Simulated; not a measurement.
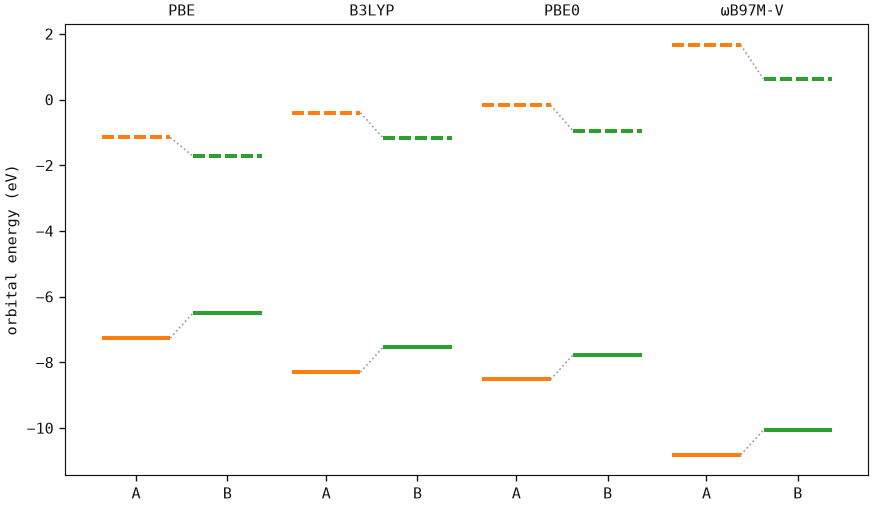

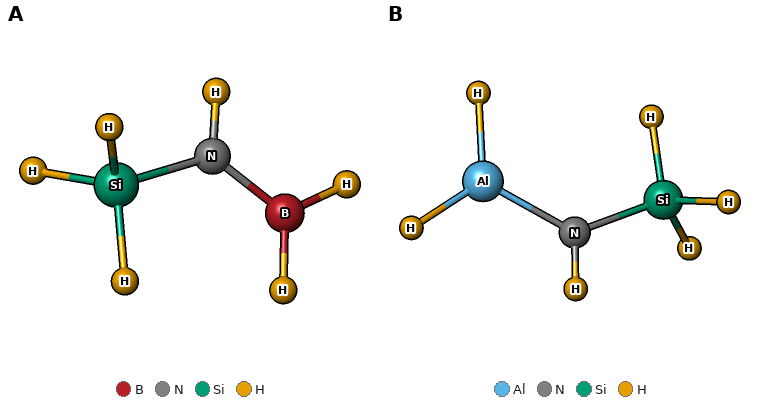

One change: A, BSiNH₆ (SMILES BN[SiH3]), becomes B, AlSiNH₆ (SMILES [AlH2][NH][SiH3]). BH₂ on N is replaced by AlH₂. HOMO (solid) and LUMO (dashed) computed in def2-TZVPP at PBE0-D4/def2-TZVP geometries, both minima by their frequencies, gas phase. Empty levels above zero depend strongly on the basis.

### What does the change do to HOMO and LUMO?

PBE: the HOMO rises by 0.77 eV, the LUMO falls by 0.58 eV, and the separation goes from 6.11 to 4.76 eV. B3LYP: the HOMO rises by 0.76 eV, the LUMO falls by 0.77 eV, and the separation goes from 7.89 to 6.37 eV. PBE0: the HOMO rises by 0.76 eV, the LUMO falls by 0.79 eV, and the separation goes from 8.35 to 6.80 eV. ωB97M-V: the HOMO rises by 0.76 eV, the LUMO falls by 1.04 eV, and the separation goes from 12.48 to 10.68 eV.

### Do the functionals agree on the effect?

They agree on the direction for both levels; the HOMO shift lies between 0.76 and 0.77 eV and the LUMO shift between −1.04 and −0.58 eV, while the separations themselves differ by up to 6.4 eV between functionals.
